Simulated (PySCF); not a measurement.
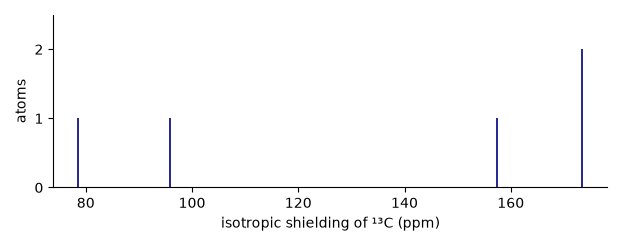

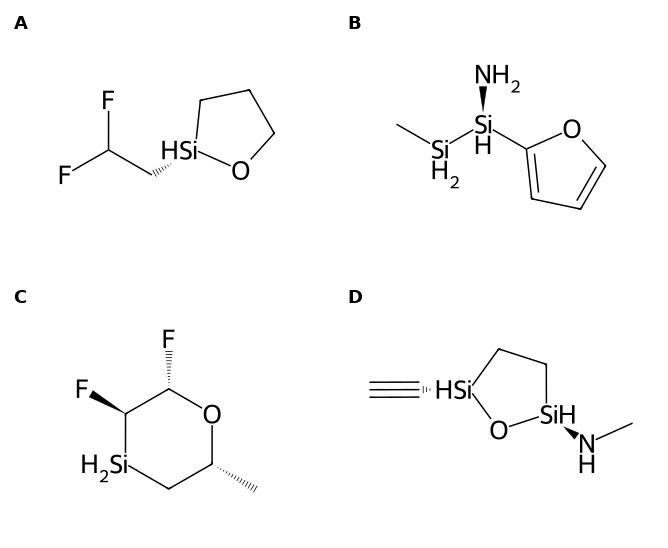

The sticks are computed shieldings of one of the molecules, for one fixed geometry (PBE0-D3(BJ)/def2-SVP) with near-equal lines merged to their mean. Low shielding means a high chemical shift. Method: GIAO PBE0/pcSseg-1 NMR shielding, non-relativistic, IEF-PCM tetrahydrofuran (PySCF 2.14.0).

Question: Match the spectrum to a structure.

Answer: D, `C#C[Si@@H]1CC[Si@@H](NC)O1`. Its 5 C atoms give lines at 78.6, 95.9, 157.4, 173.5 (2 atoms) ppm.

Time and hardware: 4 timed runs behind this (PBE0/pcSseg-1 NMR shielding) needed 31 to 41 s of wall time each, on one thread of Intel Xeon 6975P-C or Intel Xeon Platinum 8488C. Shared hosts.
